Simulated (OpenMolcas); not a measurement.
# H2O (SMILES O), step by step

Wanted: a series of 9 runs (HF/pcseg-0, CASSCF(8,6)/pcseg-0, CASPT2(8,6)/pcseg-0, CASPT2[IPEA 0](8,6)/pcseg-0, SC-NEVPT2(8,6)/pcseg-0, PC-NEVPT2(8,6)/pcseg-0, MC-PDFT[tPBE](8,6)/pcseg-0, MRCI(8,6)/pcseg-0, and more) of H2O. 

The results are computed with OpenMolcas 26.06.

1 further run of the same task is left out (set aside as unsound or not needed).

## 1. The structure to begin with

The species is H2O (3 atoms), meant as a singlet with charge 0. SMILES: `O`. The O1–H3 distance was set to 1.199 Å, away from the relaxed value.

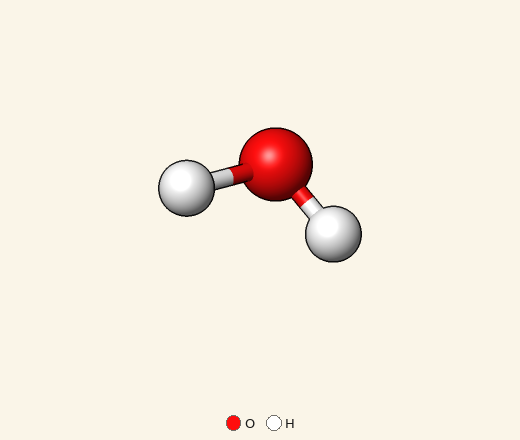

The structure, seen from a chosen angle (oxygen red, hydrogen white).

## 2. A single-point energy at HF/pcseg-0 (run 1)

Contents of step1.input:

```
>>> EXPORT MOLCAS_PRINT=2

&gateway
  baslib = $CurrDir
  coord
  3
  angstrom
  O       -0.337425       0.437401      -0.132075
  H        0.431775       0.785601       0.323825
  H       -0.163800      -0.748600      -0.174700
  basis = pcseg-0
  group = NoSym

&seward

&scf
  prorbitals = 1 1
```

The basis set pcseg-0 is read from a file made from the Basis Set Exchange's data (not shown).

Launch:

```sh
$ export MOLCAS_MEM=1860
$ pymolcas step1.input > step1.log
```

The program printed:

```text
--- Start Module: gateway ---
[...]
--- Stop Module: gateway /rc=_RC_ALL_IS_WELL_ ---
--- Start Module: seward ---
[...]
      Basis functions           13
--- Stop Module: seward /rc=_RC_ALL_IS_WELL_ ---
--- Start Module: scf ---
[...]
       Convergence after  10 Iterations
[...]
::    Total SCF energy                                -75.7447236011
[...]
      Total spin, S                                     0.0000000000
[...]
      Total electronic charge=   10.000000
      Total            charge=   -0.000000
[...]
      Dipole Moment (debye):
      Origin of the operator (angstrom)=   -0.2847    0.3905   -0.1089
                   X=  1.9691E+00               Y= -1.3660E+00               Z=  9.0729E-01           Total=  2.5625E+00
      Quadrupole Moment (debye*angstrom):
[...]
--- Stop Module: scf /rc=_RC_ALL_IS_WELL_ ---
[...]
```

Wall time 1.5 s (1 thread of Arm Neoverse V2, shared host); peak memory 0.36 GiB.

## 3. A single-point energy at CASSCF(8,6)/pcseg-0 (run 2)

Contents of step2.inp:

```
&gateway
  baslib=$CurrDir
  coord
  3
  angstrom
  O       -0.337425       0.437401      -0.132075
  H        0.431775       0.785601       0.323825
  H       -0.163800      -0.748600      -0.174700
  basis=pcseg-0
  group=NoSym

&seward

&rasscf
  fileorb=$CurrDir/step1.ScfOrb
  spin=1
  nactel=8 0 0
  inactive=1
  ras2=6
  orblisting=Nothing
```

The basis set pcseg-0 is read from a file made from the Basis Set Exchange's data (not shown).

Launch:

```sh
$ export MOLCAS_MEM=1860
$ pymolcas step2.inp > step2.log
```

The program printed:

```text
--- Start Module: gateway ---
[...]
--- Stop Module: gateway /rc=_RC_ALL_IS_WELL_ ---
--- Start Module: seward ---
[...]
      Basis functions           13
--- Stop Module: seward /rc=_RC_ALL_IS_WELL_ ---
--- Start Module: rasscf ---
[...]
      Number of active orbitals                  6
[...]
      Spin quantum number                      0.0
[...]
      Active orbitals                            6
[...]
      Number of CSFs                           105
[...]
      Number of root(s) required                 1
[...]
      Convergence after 12 iterations
[...]
      printout of CI-coefficients larger than  0.05 for root  1
      energy=     -75.809686
      conf/sym  111111     Coeff  Weight
             1  222200  -0.98163 0.96360
            31  220220   0.14737 0.02172
            52  202202   0.09380 0.00880
      Natural orbitals and occupation numbers for root  1
      sym 1:   1.998482   1.977298   1.951546   1.999189   0.049782   0.023703
      ************************************************************************************************************************
      *                                                    Final results                                                     *
[...]
::    RASSCF root number  1 Total energy:    -75.80968576
[...]
      Total electronic charge=   10.000000
      Total            charge=   -0.000000
[...]
      Dipole Moment (debye):
      Origin of the operator (angstrom)=   -0.2847    0.3905   -0.1089
                   X=  1.8429E+00               Y= -1.1419E+00               Z=  8.6487E-01           Total=  2.3341E+00
      Quadrupole Moment (debye*angstrom):
[...]
--- Stop Module: rasscf /rc=_RC_ALL_IS_WELL_ ---
[...]
```

Run time: 1.7 s. Hardware: 1 thread of Arm Neoverse V2, shared host; peak memory 0.36 GiB.

Runs 3 to 5 aren't shown in full; the table further down has their settings and results.

## 4. The energy at PC-NEVPT2(8,6)/pcseg-0 (run 6)

Contents of step6.input:

```
>>> EXPORT MOLCAS_PRINT=2

&GATEWAY
  BasLib=$CurrDir
  Coord
  3
  angstrom
  O       -0.337425       0.437401      -0.132075
  H        0.431775       0.785601       0.323825
  H       -0.163800      -0.748600      -0.174700
  Basis=pcseg-0
  Group=NoSym

&SEWARD

&RASSCF
  FileOrb=$CurrDir/step2.RasOrb
  Spin=1
  Nactel=8 0 0
  Inactive=1
  Ras2=6
  OrbListing=Nothing

&CASPT2
  PC-NEVPT2
  Frozen=1
```

The basis set pcseg-0 is read from a file made from the Basis Set Exchange's data (not shown).

Launch:

```sh
$ export MOLCAS_MEM=1860
$ pymolcas step6.input > step6.log
```

The program printed:

```text
--- Start Module: gateway ---
[...]
--- Stop Module: gateway /rc=_RC_ALL_IS_WELL_ ---
[...]
      Basis functions           13
[...]
--- Start Module: rasscf ---
[...]
      Number of active orbitals                  6
[...]
      Spin quantum number                      0.0
[...]
      Active orbitals                            6
[...]
      Number of CSFs                           105
[...]
      Number of root(s) required                 1
[...]
      Convergence after  4 iterations
[...]
      printout of CI-coefficients larger than  0.05 for root  1
      energy=     -75.809686
      conf/sym  111111     Coeff  Weight
             1  222200  -0.98163 0.96360
            31  220220   0.14737 0.02172
            52  202202   0.09380 0.00880
      Natural orbitals and occupation numbers for root  1
      sym 1:   1.998482   1.977298   1.951546   1.999189   0.049782   0.023703
      ************************************************************************************************************************
      *                                                    Final results                                                     *
[...]
::    RASSCF root number  1 Total energy:    -75.80968576
[...]
      Total electronic charge=   10.000000
      Total            charge=   -0.000000
[...]
      Dipole Moment (debye):
      Origin of the operator (angstrom)=   -0.2847    0.3905   -0.1089
                   X=  1.8429E+00               Y= -1.1419E+00               Z=  8.6487E-01           Total=  2.3341E+00
      Quadrupole Moment (debye*angstrom):
[...]
--- Stop Module: rasscf /rc=_RC_ALL_IS_WELL_ ---
--- Start Module: caspt2 ---
[...]
 ###    WARNING: User changed nr of frozen orbitals.                         ###
 ###############################################################################
[...]
      E2 (Variational):          -0.0727538077
[...]
      E2 (Variational):          -0.0711573182
      Total energy:             -75.8808430791
[...]
      Reference weight:           0.98357
[...]
::    PC-NEVPT2 Root  1     Total energy:    -75.88243957
[...]
--- Stop Module: caspt2 /rc=_RC_ALL_IS_WELL_ ---
[...]
```

It took 1.7 s on 1 thread of Arm Neoverse V2, shared host; peak memory 0.37 GiB.

Runs 7 to 8 aren't shown in full; the table further down has their settings and results.

## 5. The energy at MRACPF(8,6)/pcseg-0 (run 9)

Contents of step9.input:

```
&GATEWAY
 BASLIB
 $CurrDir
 COORD
 3
 angstrom
 O       -0.337425       0.437401      -0.132075
 H        0.431775       0.785601       0.323825
 H       -0.163800      -0.748600      -0.174700
 BASIS
 pcseg-0
 GROUP
 NoSym

&SEWARD

&RASSCF
 FILEORB
 $CurrDir/step2.RasOrb
 SPIN
 1
 NACTEL
 8 0 0
 INACTIVE
 1
 RAS2
 6
 ORBLISTING
 Nothing

&MOTRA
 LUMORB
 FROZEN
 1

&GUGA
 ELECTRONS
 8
 SPIN
 1
 INACTIVE
 0
 ACTIVE
 6
 CIALL
 1

&MRCI
 ACPF
```

The basis set pcseg-0 is read from a file made from the Basis Set Exchange's data (not shown).

Launch:

```sh
$ export MOLCAS_MEM=1860
$ pymolcas step9.input > step9.log
```

The program printed:

```text
--- Start Module: gateway ---
[...]
--- Stop Module: gateway /rc=_RC_ALL_IS_WELL_ ---
[...]
      Basis functions           13
[...]
      Number of active orbitals                  6
[...]
      Spin quantum number                      0.0
[...]
      Active orbitals                            6
[...]
      Number of CSFs                           105
[...]
      Number of root(s) required                 1
[...]
      Convergence after  4 iterations
[...]
      printout of CI-coefficients larger than  0.05 for root  1
      energy=     -75.809686
      conf/sym  111111     Coeff  Weight
             1  222200  -0.98163 0.96360
            31  220220   0.14737 0.02172
            52  202202   0.09380 0.00880
      Natural orbitals and occupation numbers for root  1
      sym 1:   1.998482   1.977298   1.951546   1.999189   0.049782   0.023703
      ************************************************************************************************************************
      *                                                    Final results                                                     *
[...]
::    RASSCF root number  1 Total energy:    -75.80968576
[...]
      Dipole Moment (debye):
      Origin of the operator (angstrom)=   -0.2847    0.3905   -0.1089
                   X=  1.8429E+00               Y= -1.1419E+00               Z=  8.6487E-01           Total=  2.3341E+00
      Quadrupole Moment (debye*angstrom):
[...]
      *** WARNING: Default frozen orbitals is overwritten by user input.
      *** Default values:   1
[...]
--- Start Module: guga ---
[...]
--- Stop Module: guga /rc=_RC_ALL_IS_WELL_ ---
--- Start Module: mrci ---
[...]
       USE THE DEFAULT ACPF G-VALUE GFAC=  0.25000000000000000
[...]
    MR ACPF CALCULATION.
[...]
            REFERENCE CI ENERGY:   -75.80968576
[...]
        ACPF CORRELATION ENERGY:    -0.08018979
                    ACPF ENERGY:   -75.88987555
[...]
      Total electronic charge=   10.000000
      Total            charge=    0.000000
[...]
  ACPF State   1     Total energy:    -75.88987555
[...]
--- Stop Module: mrci /rc=_RC_ALL_IS_WELL_ ---
[...]
```

Wall time 1.9 s (1 thread of Arm Neoverse V2, shared host); peak memory 0.37 GiB.

## 6. The series

| run | level | active rule | inactive | energy (Eh) | dipole moment (D) of the reference | wall time |
| --- | --- | --- | --- | --- | --- | --- |
| 1 | HF/pcseg-0 | – | – | -75.744724 | 2.56 | 1.5 s |
| 2 | CASSCF(8,6)/pcseg-0 | full valence | 1 | -75.809686 | 2.33 | 1.7 s |
| 3 | CASPT2(8,6)/pcseg-0 | full valence | 1 | -75.883117 | 2.33 | 1.6 s |
| 4 | CASPT2[IPEA 0](8,6)/pcseg-0 | full valence | 1 | -75.883476 | 2.33 | 1.6 s |
| 5 | SC-NEVPT2(8,6)/pcseg-0 | full valence | 1 | -75.880843 | 2.33 | 1.7 s |
| 6 | PC-NEVPT2(8,6)/pcseg-0 | full valence | 1 | -75.882440 | 2.33 | 1.7 s |
| 7 | MC-PDFT[tPBE](8,6)/pcseg-0 | full valence | 1 | -76.067415 | 2.33 | 1.8 s |
| 8 | MRCI(8,6)/pcseg-0 | full valence | 1 | -75.888617 | 2.33 | 1.8 s |
| 9 | MRACPF(8,6)/pcseg-0 | full valence | 1 | -75.889876 | 2.33 | 1.9 s |

## 7. Results

| quantity | value |
| --- | --- |
| run 9, MRACPF(8,6)/pcseg-0: total energy | -75.88988 Eh |
| run 9, MRACPF(8,6)/pcseg-0: dipole moment (CASSCF density) | 2.33 D |

What this shows: Below the HF energy at the same shape and in the same basis (pcseg-0): CASSCF(8,6) -65.0 mEh; CASPT2(8,6) -138.4 mEh; CASPT2[IPEA 0](8,6) -138.8 mEh; SC-NEVPT2(8,6) -136.1 mEh; PC-NEVPT2(8,6) -137.7 mEh; MRCI(8,6) -143.9 mEh. Active-space methods hold only the correlation inside their space unless a perturbation or CI step follows. All runs together took 15 s, the longest 1.9 s.
